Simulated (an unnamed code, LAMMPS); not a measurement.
# Structural relaxation of InP with crystalline order left by the classical run (60 atoms), part 3 of 3

Aim: bring InP with crystalline order left by the classical run (60 atoms) to a nearby minimum of the energy and see what moves.

unnamed code; Kohn-Sham DFT, PBE, PAW (set soft_2), plane waves.

The cell: 30 In and 30 P. The quench rate of 50 K/ps is orders of magnitude faster than experiment. The network of bonds at the start is that of the classical potential that made the cell. Sampling is at Γ alone, for a cell whose shortest periodic width is 12 Å.

So far. Step 4 (Relaxation): The relaxation changed the energy by -80.8 meV/atom, and atoms moved by 0.49 Å r.m.s., 1.3 Å at most.

### Step 6. Single point at the relaxed geometry

The electronic structure is read at the final geometry, in a run of its own.

Input file input.yaml:

```yaml
crystal:
  lattice:
    - [11.6766, 0.0, 0.0]
    - [0.0, 11.6766, 0.0]
    - [0.0, 0.0, 11.6766]
  atoms:
    - { symbol: In, position: [0.20091, 0.01489, 0.68497] }
    - { symbol: In, position: [0.55755, 0.45727, 0.06954] }
    - { symbol: In, position: [0.62639, 0.74541, 0.30111] }
    - { symbol: In, position: [0.84873, 0.72093, 0.56083] }
    - { symbol: In, position: [0.89308, 0.97995, 0.4701] }
    - { symbol: In, position: [0.5826, 0.22636, 0.84236] }
    - { symbol: In, position: [0.10103, 0.48994, 0.53617] }
    - { symbol: In, position: [0.00074, 0.23018, 0.32281] }
    - { symbol: In, position: [0.70008, 0.4953, 0.7073] }
    - { symbol: In, position: [0.34498, 0.72731, 0.06043] }
    - { symbol: In, position: [0.36595, 0.5405, 0.78985] }
    - { symbol: In, position: [0.46473, 0.97716, 0.91817] }
    - { symbol: In, position: [0.96258, 0.25809, 0.69238] }
    - { symbol: In, position: [0.33775, 0.01117, 0.35963] }
    - { symbol: In, position: [0.45426, 0.47037, 0.44842] }
    - { symbol: In, position: [0.70011, 0.71885, 0.94613] }
    - { symbol: In, position: [0.53251, 0.81679, 0.64135] }
    - { symbol: In, position: [0.80834, 0.48438, 0.33883] }
    - { symbol: In, position: [0.75238, 0.01829, 0.15715] }
    - { symbol: In, position: [0.22607, 0.26248, 0.91812] }
    - { symbol: In, position: [0.46649, 0.19887, 0.19784] }
    - { symbol: In, position: [0.19375, 0.45732, 0.1921] }
    - { symbol: In, position: [0.87327, 0.33051, 0.00795] }
    - { symbol: In, position: [0.3012, 0.21535, 0.59205] }
    - { symbol: In, position: [0.03628, 0.63845, 0.85515] }
    - { symbol: In, position: [0.83189, 0.97226, 0.81375] }
    - { symbol: In, position: [0.08796, 0.98278, 0.03675] }
    - { symbol: In, position: [0.97919, 0.73486, 0.20742] }
    - { symbol: In, position: [0.21056, 0.74275, 0.49655] }
    - { symbol: In, position: [0.64444, 0.15218, 0.53323] }
    - { symbol: P, position: [0.01342, 0.80107, 0.41439] }
    - { symbol: P, position: [0.16211, 0.09779, 0.2256] }
    - { symbol: P, position: [0.63587, 0.24836, 0.05931] }
    - { symbol: P, position: [0.87389, 0.50708, 0.54346] }
    - { symbol: P, position: [0.44094, 0.8491, 0.2257] }
    - { symbol: P, position: [0.85522, 0.75161, 0.78547] }
    - { symbol: P, position: [0.77632, 0.7938, 0.14467] }
    - { symbol: P, position: [0.60167, 0.52421, 0.28375] }
    - { symbol: P, position: [0.61815, 0.0115, 0.72953] }
    - { symbol: P, position: [0.80054, 0.13231, 0.34805] }
    - { symbol: P, position: [0.34542, 0.51134, 0.02619] }
    - { symbol: P, position: [0.52605, 0.99336, 0.13684] }
    - { symbol: P, position: [0.04012, 0.38049, 0.86643] }
    - { symbol: P, position: [0.09922, 0.27939, 0.51568] }
    - { symbol: P, position: [0.24977, 0.04047, 0.89612] }
    - { symbol: P, position: [0.11924, 0.7579, 0.03899] }
    - { symbol: P, position: [0.46136, 0.22919, 0.42682] }
    - { symbol: P, position: [0.98075, 0.03817, 0.66551] }
    - { symbol: P, position: [0.69115, 0.85305, 0.48377] }
    - { symbol: P, position: [0.2544, 0.24437, 0.14578] }
    - { symbol: P, position: [0.4863, 0.76211, 0.88113] }
    - { symbol: P, position: [0.72602, 0.50224, 0.93286] }
    - { symbol: P, position: [0.18316, 0.62502, 0.69186] }
    - { symbol: P, position: [0.89137, 0.08661, 0.99847] }
    - { symbol: P, position: [0.3872, 0.31903, 0.77326] }
    - { symbol: P, position: [0.25437, 0.55641, 0.38178] }
    - { symbol: P, position: [0.96514, 0.41474, 0.19836] }
    - { symbol: P, position: [0.33934, 0.90228, 0.5561] }
    - { symbol: P, position: [0.73621, 0.28191, 0.68856] }
    - { symbol: P, position: [0.51616, 0.59121, 0.63058] }
kpoints:
  mp_grid: { grid: [1, 1, 1] }
hamiltonian:
  xc: pbe
scf:
  occupations: { method: gaussian, width: 0.025 }
output:
  forces: true
  stress: true
  populations: intrinsic
  dos:
    method: { smearing: { sigma: 0.1 } }
    de: 0.1
    projected: { site_lists: { In: [In], P: [P] } }
  eigenvalues: true
  write_density: true
  write_potential: true
  volumetric_format: npy
  elf: true
```

Started as:

```sh
dft run input.yaml --threads 4 --pin off --max-ram 8192MiB --backend cpu --events-out ev --progress --plain --runs-dir out
```

Numbers of over 12 decimals in the logs are rounded to 6 here.

Log:

```text
[...]
Crystal: 60 atoms, lattice volume = 1592.023 Å³
Basis set: ecut = 420 eV, 31103 PW (Γ), exchange–correlation on 160×160×160 points (8 copies of the dense FFT grid, shifted against one another)
Bands: 330, of which v1, the nominal top of the filled ones, is band 270 counted from 1 (269 counted from 0)
Symmetry: 1 space group operations
[...]
k-points: 1
[...]
SCF iter   1: F=—  HF=-190606.050502 eV  |F-HF|=—  |Δ(HF+E_count)|=         —  Δρ=2.88e-3  dr2=3.80e-1  ethr=1.77e-3  ⟨swp⟩=7.0  Hψ=1452  notcnv=0  defer=40
[...]
SCF iter  10: F=-190605.955599 eV  HF=-190605.955599 eV  |F-HF|=3.41e-9  |Δ(HF+E_count)|=   1.54e-7  Δρ=1.09e-6  dr2=6.26e-8  ethr=1.85e-11  ⟨swp⟩=21.0  Hψ=2937  notcnv=0
SCF 1 converged in 10 iterations: F = -190605.955599 eV  dr2 = 6.26e-8
[...]
SCF converged after 10 iterations
Free energy (F): -190605.955599 eV
[...]
Internal energy: -190605.955599 eV  (E = F + TS)
E sigma→0 (E₀):  -190605.955599 eV
Fermi energy:    7.040917 eV
[...]
--- Forces (eV/Å), atoms counted from 1 ---
  atom   1  In    -0.01127556    -0.02099983    -0.01905346
  atom   2  In    -0.00869003     0.00313128    -0.00206924
  atom   3  In     0.00068886    -0.01261580    -0.02077671
  atom   4  In     0.01382475    -0.00575626     0.02053883
  atom   5  In     0.02605433    -0.01613403    -0.00397160
  atom   6  In     0.00979907    -0.02891056     0.00748523
  atom   7  In     0.00254435    -0.01326414    -0.01297188
  atom   8  In     0.00427783    -0.00166905    -0.00349006
  atom   9  In    -0.00134892    -0.01322850     0.01337154
  atom  10  In    -0.01067817    -0.01960465     0.00833520
  atom  11  In    -0.00837378    -0.00976459     0.01437973
  atom  12  In     0.00378030     0.03150384     0.00497387
  atom  13  In    -0.00878745     0.00632739    -0.01293679
  atom  14  In    -0.01030832    -0.00364315    -0.00390430
[...]
atom  59  P     -0.00785695     0.00910616     0.01132668
  atom  60  P     -0.00349085    -0.01352480    -0.02329751
  max |Σ_I F_I| component: 2.22e-5 eV/Å
--- Stress (GPa, compression-positive) ---
       -1.720785       1.000805      -0.274375
        1.000805       1.421670      -1.135246
       -0.274375      -1.135246      -1.225364
  P = ⅓ Tr σ = -0.5082 GPa (-5.082 kbar)
--- Band table (eV) ---
[...]
--- intrinsic populations: 60 sites ---
  site symbol       q [e]
     0     In     12.8173
     1     In     12.7541
     2     In     12.7501
[...]
59      P      5.2523
  spilling = -0.000000 (of n_electrons = 540.000000)
```

Elapsed: 21 s, on 4 threads of Arm Neoverse V2, shared host; peak memory 1.8 GiB; 82 s of CPU time.

Read from the output:

- free energy: -190605.9556 eV
- free energy per atom: -3176.7659 eV/atom
- SCF cycles: 10
- pressure: -0.5082 GPa
- r.m.s. force component: 0.01205 eV/Å
- longest force: 0.03923 eV/Å
- Fermi energy: 7.041 eV
- gap (highest filled to lowest empty level): 0.3953 eV

Intrinsic-atomic-orbital charges by element and coordination:

```
element  coordination  atoms  mean charge (e)  spread   least     most
     In           all     30            0.261  0.0357   0.144    0.348
     In             3      2            0.321  0.0266   0.294    0.348
     In             4     24            0.254  0.0338   0.144    0.306
     In             5      4            0.270  0.0139   0.251    0.290
      P           all     30           -0.261  0.0593  -0.324  -0.0979
      P             4     26           -0.259  0.0627  -0.324  -0.0979
      P             5      4           -0.274   0.025  -0.301   -0.245
```

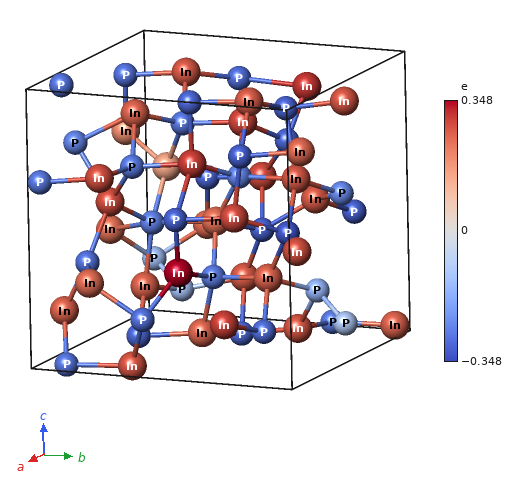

Atoms coloured by intrinsic-atomic-orbital charge. Bonds to atoms that aren't drawn are left out. Some periodic images of atoms are drawn too.

States in the cell by windows of 1 eV, zero at the Fermi level; the larger projections on atomic orbitals stand beside the total:

```
from (eV)  to (eV)  total   P p  In p  In s   P s   In d
      -16      -15   35.0   0.1   0.1   0.0   0.5   34.2
      -15      -14  265.0   1.1   0.3   0.1   1.3  262.2
      -14      -13    0.0   0.0   0.0   0.0   0.0    0.0
      -13      -12    3.7   0.3   0.5   0.4   2.3    0.1
      -12      -11    3.9   0.1   0.6   1.0   2.1    0.1
      -11      -10   32.5   0.8   7.9   4.2  18.5    1.0
      -10       -9   16.6   0.3   3.6   0.9  11.1    0.7
       -9       -8    3.4   0.3   0.5   0.2   2.3    0.1
       -8       -7    0.0   0.0   0.0   0.0   0.0    0.0
       -7       -6   11.6   5.0   0.9   5.0   0.5    0.1
       -6       -5   31.7  13.8   2.7  13.0   1.9    0.2
       -5       -4   15.9   7.6   2.5   4.0   1.6    0.1
       -4       -3   28.9  17.6   8.9   1.4   0.7    0.2
       -3       -2   39.3  26.6   9.9   1.4   0.9    0.3
       -2       -1   42.3  31.0   7.8   1.6   1.2    0.3
       -1        0   10.3   7.1   1.9   0.7   0.4    0.1
        0        1   19.6   5.8   6.1   5.1   1.9    0.0
        1        2   28.2   8.5   8.6   6.9   2.4    0.1
        2        3   35.5  10.5  13.7   5.3   2.5    0.1
```

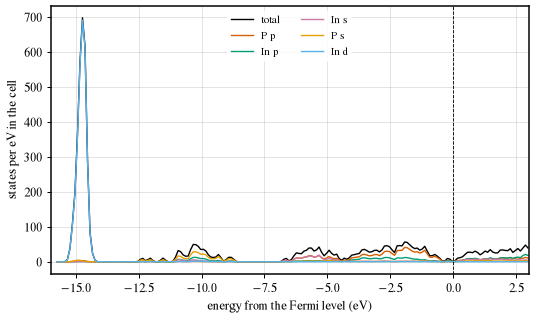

Total and projected density of states, with the broadening of the input.

The levels nearest the highest filled one (over half full), pooled over k-points and spins:

```
level less the highest filled one (eV)  occupation
                                -0.844           2
                                -0.710           2
                                -0.575           2
                                -0.511           2
                                -0.374           2
                                     0           2
                                 0.395           0
                                 0.563           0
                                 0.699           0
                                 0.748           0
                                 0.839           0
                                 0.891           0
```

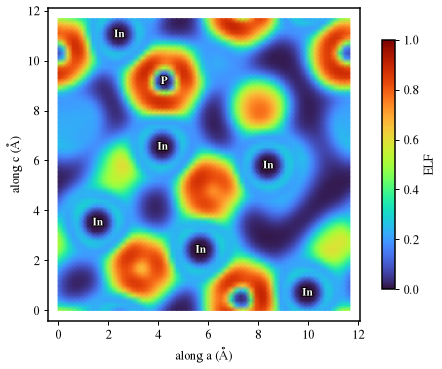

ELF in the ac plane at fractional y = 0.735, with atoms of In and P within 0.2 Å of it. It is the smooth field of the valence electrons, not physical close to the nuclei. The map starts off the cell's origin, so that atoms lie inside it.

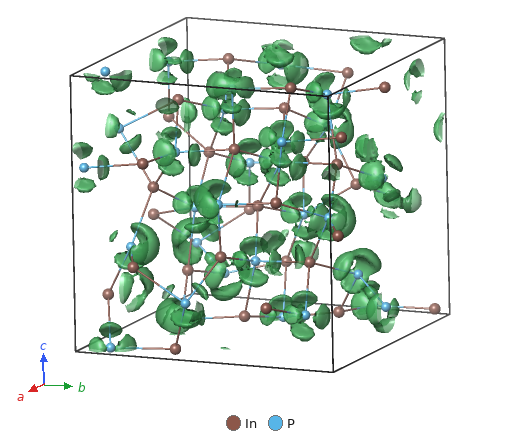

Surface of ELF = 0.84. Bonds to atoms that aren't drawn are left out.

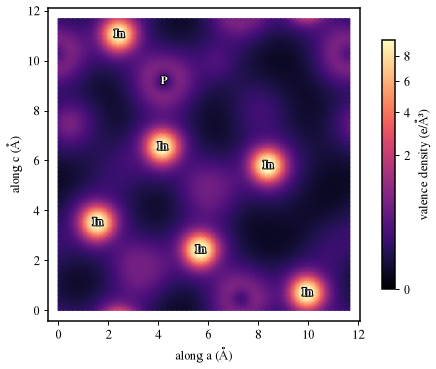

Valence density in the ac plane at fractional y = 0.735, with atoms of In and P within 0.2 Å of it. It is the smooth field of the valence electrons, not physical close to the nuclei. The map starts off the cell's origin, so that atoms lie inside it. The colour scale is stretched toward low values.

Mean intrinsic-atomic-orbital charges: In +0.26, P -0.26 e. Charges this small depend on the projection, at times even in sign.

The surroundings of P33, which has 5 bonded neighbours where the commonest count for P is 4, nearest first, numbered as they follow in the input and with coordinates relative to it.

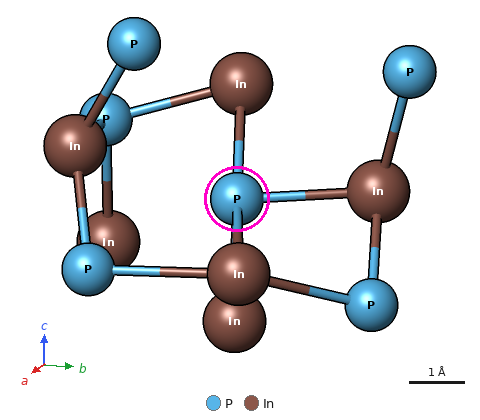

The atoms of the table, within 4.2 Å (arrows a, b, c point along x, y, z); some may hide others; the central atom is ringed.

```
atom      x      y      z  distance (Å)  bonds  intrinsic-atomic-orbital charge (e)
 P33   0.00   0.00   0.00          0.00      5                                -0.30
 In2  -0.91   2.44   0.12          2.61      4                                 0.25
In21  -1.98  -0.58   1.62          2.62      4                                 0.25
 In6  -0.62  -0.26  -2.53          2.62      4                                 0.25
In23   2.77   0.96  -0.60          2.99      5                                 0.27
In19   1.36  -2.69   1.14          3.22      5                                 0.25
 P42  -1.28  -2.98   0.91          3.37      4                                -0.10
 P52   1.05   2.96  -1.48          3.48      4                                -0.30
 P54   2.98  -1.89  -0.71          3.60      4                                -0.27
In12  -2.00  -3.17  -1.65          4.09      4                                 0.27
 P40   1.92  -1.36   3.37          4.11      4                                -0.28
 P38  -0.40   3.22   2.62          4.17      4                                -0.26
```

The column of bonds counts only the pairs In-In within 2.90 Å, In-P within 3.31 Å, P-P within 2.91 Å; other neighbours, such as metal atoms beside each other in a compound, aren't counted, and periodic images can show an atom twice.

### Step 7. Summary of results

```json
{
  "energy change in the relaxation": "-80.76 meV/atom",
  "r.m.s. displacement": "0.489 Å",
  "largest displacement": "1.309 Å",
  "free energy per atom": "-3176.7659 eV/atom",
  "pressure": "-0.5082 GPa",
  "r.m.s. force component": "0.01205 eV/Å",
  "gap (highest filled to lowest empty level)": "0.3953 eV",
  "wall time of the 3 DFT runs": "5.1 min"
}
```

What this shows: Relaxation lowers the energy by 80.8 meV/atom and moves atoms by 0.49 Å r.m.s.; the r.m.s. force component goes from 0.23 to 0.012 eV/Å, the pressure goes from 0.46 to -0.51 GPa. By the final cutoffs 6 of 112 bonded pairs parted and 17 joined. First to last step the energy falls by 4.846 eV; the largest move, 1.31 Å, is that of P35. Judged within 0.08 Å, the space group went from Cc to P1. The In-P bonds go from 2.601 Å (spread 0.048) to 2.662 Å (spread 0.119), and their number from 112 to 120. Counting bonds as in the table, 80 % of In atoms have 4 and 87 % of P atoms have 4 bonded neighbours. Between filled and empty levels lie 0.395 eV (at Γ alone); a semilocal functional tends to put such gaps too low. In a disordered cell it changes from sample to sample, and tail or defect levels can set it.

What to keep in mind: The starting topology of bonds comes from the classical model; in DFT 6 of its 112 bonded pairs passed out of the cutoffs and 17 came within them. The stress is far from hydrostatic: its diagonal is -1.7, 1.4, -1.2 GPa, compression counted positive.

[Logs are printed without paths, hosts, clocks, repeated set-up lines and the standing remarks that a program may print on its own settings, such as how far it seeks lower states.]

[Hosts, paths, dates, database ids (printed as entryN), source tags and the programs' standing remarks are cut or masked in the printed files.]
